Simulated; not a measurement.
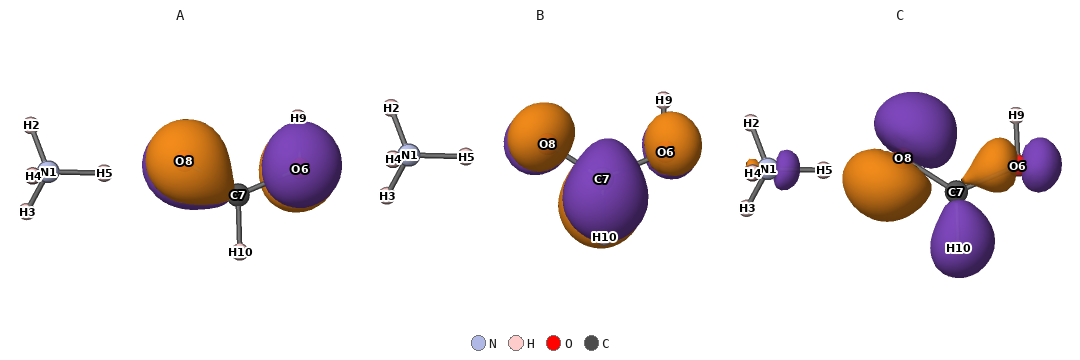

The picture shows: NH₄···CH₂O₂ (SMILES [NH4+].OC=O) (charge +1). Three frontier orbitals at ±0.15 Å⁻³ᐟ² (orange and purple are the two phases), in no order.

Geometry: PBE0-D4/def2-TZVP.

These are results of an electronic-structure code, RKS PBE0-D4/def2-TZVPPD, not measurements.

The calculation's input:

```
crystal:
  periodic: [false, false, false]
  atoms:
    - {symbol: N, position_ang: [0.147107, -0.031883, -1.953356]}
    - {symbol: H, position_ang: [1.111097, 0.158395, -2.227192]}
    - {symbol: H, position_ang: [-0.124225, -0.945889, -2.314043]}
    - {symbol: H, position_ang: [-0.457798, 0.680039, -2.361869]}
    - {symbol: H, position_ang: [0.074278, -0.009652, -0.882600]}
    - {symbol: O, position_ang: [-0.023122, 0.164341, 2.874993]}
    - {symbol: C, position_ang: [-0.401975, -0.140328, 1.670421]}
    - {symbol: O, position_ang: [0.205049, 0.165431, 0.660790]}
    - {symbol: H, position_ang: [0.808073, 0.667958, 2.855863]}
    - {symbol: H, position_ang: [-1.338386, -0.708513, 1.676994]}
basis:
  gaussian: {orbitals: "def2-TZVPPD.json"}
total_charge: 1
hamiltonian: {xc: pbe0, dispersion: d4}
output: {orbitals: {seedname: orbitals}}
```

Command:

```sh
dft run in.yaml --threads 4 --pin off --events-out ev --progress --plain --max-ram 9574MiB
```

Order the three orbitals by energy and name them.

A is the HOMO−1 (−14.33 eV). It lies mainly on O6 (about 45 %), O8 (about 40 %) and C7 (about 10 %); largely a combination of lone pairs on O6 and O8. C is the HOMO (−13.60 eV). By Hirshfeld shares it lies mainly on O8 (about 65 %), C7 (about 10 %), O6 (about 10 %) and H10 (about 5 %). B is the LUMO (−4.86 eV). By Hirshfeld shares it lies mainly on C7 (about 50 %), O8 (about 25 %), O6 (about 15 %) and H10 (about 10 %).

What is the HOMO–LUMO gap?

8.74 eV between the orbital energies.

Cost: the PBE0-D4/def2-TZVPPD run behind this (10 atoms in its input) took 2.1 s of wall time on 4 threads of AMD EPYC 7R43. The host was shared, so the time is rough. The program was a development build.
